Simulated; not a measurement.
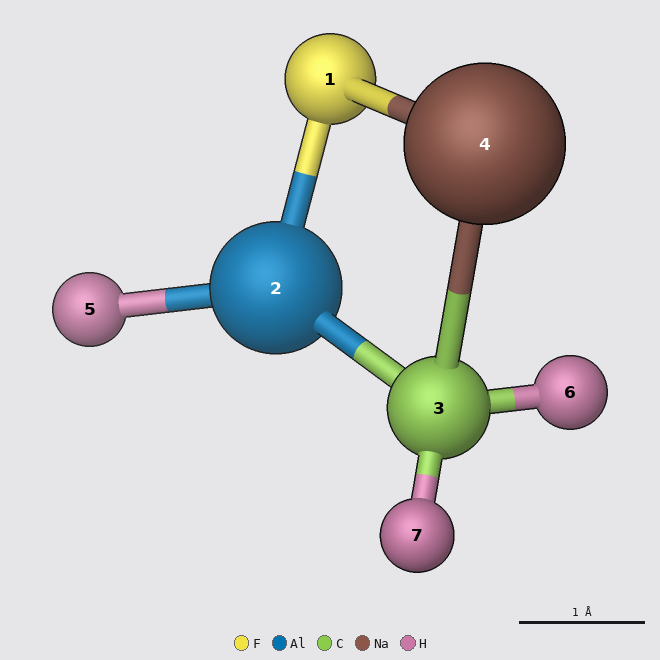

The computed structure is the end point of a PBE0-D4/def2-TZVP optimisation. No frequency run is at hand to confirm it as a minimum.

Give these bond angles: Al2–F1–Na4, F1–Al2–C3, F1–Al2–H5, C3–Al2–H5, Al2–C3–Na4, Al2–C3–H6, Al2–C3–H7, Na4–C3–H6, Na4–C3–H7, H6–C3–H7, F1–Na4–C3.

```
     angle  degrees
Al2–F1–Na4     88.1
 F1–Al2–C3    107.1
 F1–Al2–H5    111.3
 C3–Al2–H5    139.6
Al2–C3–Na4     82.6
 Al2–C3–H6    119.5
 Al2–C3–H7    121.5
 Na4–C3–H6     82.7
 Na4–C3–H7    135.5
  H6–C3–H7    109.6
 F1–Na4–C3     75.4
```

The PBE0-D4/def2-TZVP relaxation behind this (7 atoms in its input) needed 60 s (wall time) on 2 threads of Arm Neoverse V1. The host was shared, and the program was a development build.
